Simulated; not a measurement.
**A series of single points on Ta2N**

System: Ta2N (slab, 3 atoms in the cell).
Method: DFT PBE+D3(BJ), scalar-relativistic, plane waves, PAW, PAW set soft_1, no spin polarisation.

The 7 runs differ only in the geometry, by a strain of the cell at fixed fractional positions. Against run 4, the strain is εxx = η and εyy = η.

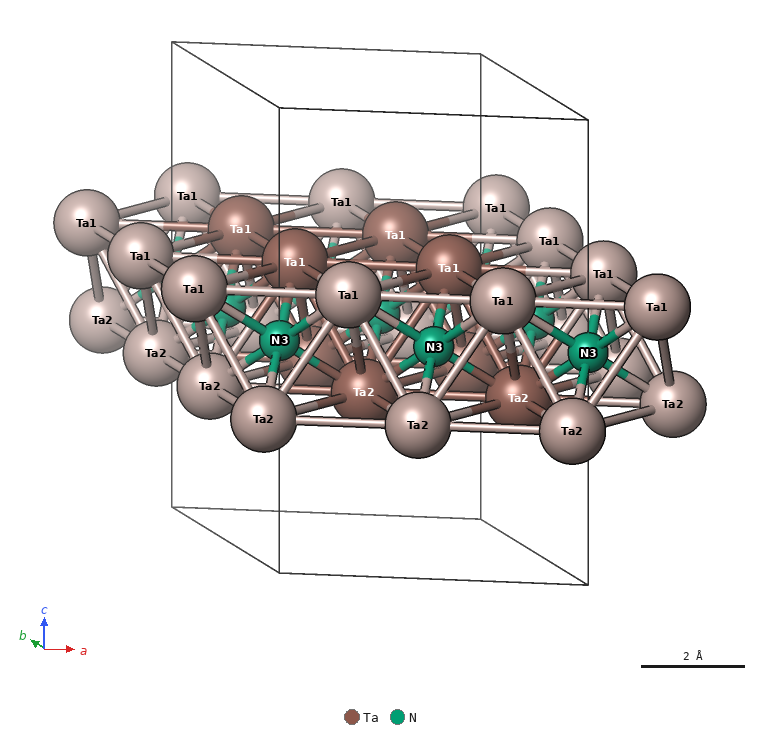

Figure 1. The structure of run 4 (ball-and-stick view of the 2 × 2 repeat of the cell, with the vacuum cut short, seen slightly off an axis; neighbours outside the cell are drawn fainter; atoms are numbered from 1 in the order of the input).

## Input of run 4
```yaml
crystal:
  lattice:
    - [3.071, 0.0, 0.0]
    - [-1.5355, 2.659564015, 0.0]
    - [0.0, 0.0, 30.0]
  atoms:
    - { symbol: Ta, position: [0.3333333333, 0.6666666667, 0.5392833333] }
    - { symbol: Ta, position: [0.6666666667, 0.3333333333, 0.4607166667] }
    - { symbol: "N", position: [0.0, 0.0, 0.5] }
  periodic: [true, true, false]
basis:
  ecutwfc: 420
kpoints:
  mp_grid: { grid: [15, 15, 1] }
hamiltonian:
  xc: pbe
  pseudopotentials: { kind: paw, paw: { folder: soft_1 } }
  dispersion: d3bj
scf:
  occupations: { method: gaussian, width: 0.1 }
output:
  forces: true
  stress: true
  eigenvalues: true
```

Command:
```bash
dft run input.yaml --threads 1 --pin off --max-ram 3072MiB --backend cpu --events-out ev --progress --plain --runs-dir out
```

Lattice vectors (Å) and fractional positions of run 4:
```
   3.071000    0.000000    0.000000
  -1.535500    2.659564    0.000000
   0.000000    0.000000   30.000000
Ta  0.333333  0.666667  0.539283
Ta  0.666667  0.333333  0.460717
N   0.000000  0.000000  0.500000
```

Run 5 differs from it as follows:
```diff
-    - [3.071, 0.0, 0.0]
-    - [-1.5355, 2.659564015, 0.0]
+    - [3.112, 0.0, 0.0]
+    - [-1.556, 2.6950710566, 0.0]
```

## Results, with one run withheld

```csv
run,strain parameter η (%),"free energy per atom, from the lowest run given (meV)"
1,−4.0052,109.70
2,−2.6701,47.11
3,−1.3351,11.32
4,0.0000,0.00
5,1.3351,?
6,2.6701,41.07
7,4.0052,88.91
```

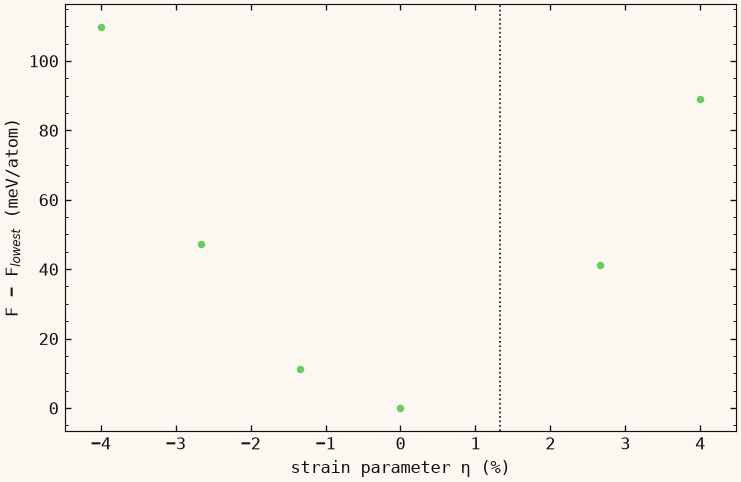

Figure 2. Free energy per atom of the runs given; the dotted line marks run 5.

What should run 5 give?

A cubic polynomial in the coordinate, fitted to the 6 runs given, misses them by at most 0.04 meV per atom. With x = η + 0.2225, it reads F = 0.26312 − 2.7354 x + 6.3019 x² − 0.16459 x³ (meV per atom). At run 5 it gives 10.67 meV per atom, and the run itself gives 10.70. The fit has its minimum at η = −0.0036 %.

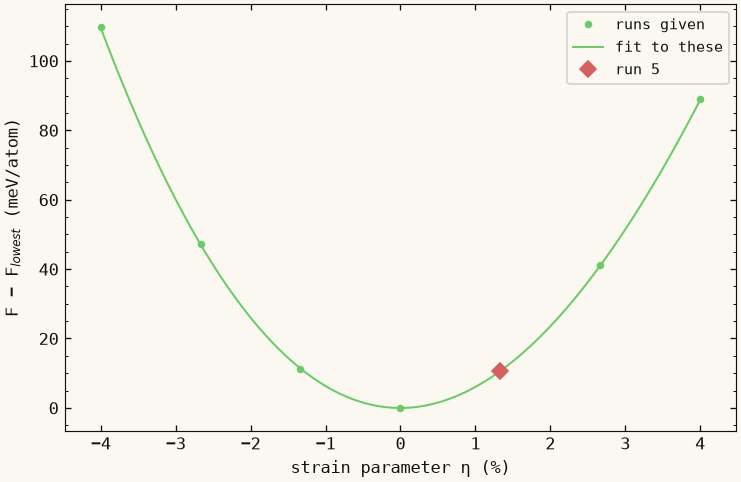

Figure 3. The fit and the withheld run.

## Output, shortened to warnings, some set-up lines, iterations and results (run 5)
```
Basis set: ecut = 420 eV, 4901 PW (Γ), exchange–correlation on 48×48×432 points (8 copies of the dense FFT grid, shifted against one another)
Symmetry: 12 space group operations
k-points: 27 of 225
Initial density: superposition of atomic densities (neutral atoms: chi_scale 0, normalization atom)
[...]
SCF iter   1: F=—  HF=-20253.117797 eV  |F-HF|=—  |Δ(HF+E_count)|=         —  Δρ=4.96e-2  dr2=1.24e1  ethr=3.10e-3  ⟨swp⟩=11.1  Hψ=4090  notcnv=0
SCF iter   2: F=—  HF=-20250.860035 eV  |F-HF|=—  |Δ(HF+E_count)|=    2.26e0  Δρ=1.89e-2  dr2=1.47e0  ethr=3.10e-3  ⟨swp⟩=5.1  Hψ=1855  notcnv=0  defer=3
SCF iter   3: F=—  HF=-20250.652613 eV  |F-HF|=—  |Δ(HF+E_count)|=   2.07e-1  Δρ=3.52e-3  dr2=5.28e-2  ethr=3.10e-3  ⟨swp⟩=3.6  Hψ=1371  notcnv=0  defer=5
SCF iter   4: F=—  HF=-20250.643050 eV  |F-HF|=—  |Δ(HF+E_count)|=   9.56e-3  Δρ=1.34e-3  dr2=5.79e-3  ethr=1.70e-4  ⟨swp⟩=3.4  Hψ=1516  notcnv=0  defer=6
SCF iter   5: F=—  HF=-20250.642763 eV  |F-HF|=—  |Δ(HF+E_count)|=   2.87e-4  Δρ=2.16e-4  dr2=1.26e-4  ethr=1.87e-5  ⟨swp⟩=3.2  Hψ=1072  notcnv=0  defer=6
SCF iter   6: F=—  HF=-20250.642849 eV  |F-HF|=—  |Δ(HF+E_count)|=   8.59e-5  Δρ=8.12e-5  dr2=1.89e-5  ethr=4.07e-7  ⟨swp⟩=3.7  Hψ=1227  notcnv=0  defer=6
SCF iter   7: F=—  HF=-20250.642861 eV  |F-HF|=—  |Δ(HF+E_count)|=   1.18e-5  Δρ=1.88e-5  dr2=1.23e-6  ethr=6.09e-8  ⟨swp⟩=3.9  Hψ=1229  notcnv=0  defer=6
SCF iter   8: F=-20250.642861 eV  HF=-20250.642861 eV  |F-HF|=1.32e-7  |Δ(HF+E_count)|=   6.06e-7  Δρ=3.83e-6  dr2=4.46e-8  ethr=3.23e-10  ⟨swp⟩=16.4  Hψ=4456  notcnv=0
SCF 1 converged in 8 iterations: F = -20250.642861 eV  dr2 = 4.46e-8
SCF converged after 8 iterations
Free energy (F): -20250.642861 eV
Harris-Foulkes:  -20250.642861 eV  (|F-HF|=1.32e-7)
Internal energy: -20250.637009 eV  (E = F + TS)
E sigma→0 (E₀):  -20250.639935 eV
Entropy (-TS):   -0.005852 eV (-1.951 meV/atom)
Fermi energy:    -4.851418 eV
--- Per-component energies (eV) ---
  E_band       = -932.720782
  E_kinetic    = 910.796394
  E_local      = -64934.555658  (includes V_loc(G=0)·N_el)
  E_nonlocal   = 12.877445
  E_hartree    = 31921.596318
  E_xc         = -699.115276
  E_vxc        = -538.923378  (∫ρ·V_xc dr)
  E_paw        = -16737.121369  (= ΣΔE_a)
  E_vpaw       = -226.077410  (= ΣTr[D̂ρ^β])
  E_aug_tail   = 0.001001  (compensation charges beyond the density's cutoff)
  E_ewald      = 29275.720191
  E_disp       = -0.836055  (pairwise vdW)
  E_smearing   = -0.005852  (= −TS)
  E_closure    = -0.000000  (closes the sum)
  Σ components = -20250.642861   (vs F -20250.642861, Δ=0.00e0)
--- Forces (eV/Å), atoms counted from 1 ---
  atom   1  Ta     0.00000000     0.00000000    -0.44125972
  atom   2  Ta     0.00000000    -0.00000000     0.44125972
  atom   3  N      0.00000000     0.00000000     0.00000000
  max |Σ_I F_I| component: 3.70e-17 eV/Å
--- 2D stress c σ (N/m, compression-positive) ---
       -4.548864      -0.000000       0.000000
       -0.000000      -4.548864       0.000000
        0.000000       0.000000       0.000000
  P = ½ c Tr σ = -4.5489 N/m
```

Notes: Spin–orbit coupling is left out, which matters for Ta. The cell holds an odd number of electrons but the run has no spin polarisation, so it comes out as a metal.

Time and hardware: 7 timed runs behind this (PBE+D3(BJ) single point; inputs of 3 atoms) took 6.8 to 7.6 s of wall time each (median 7.4 s), on one thread of Arm Neoverse V2. The hosts were shared, and the program was a development build.
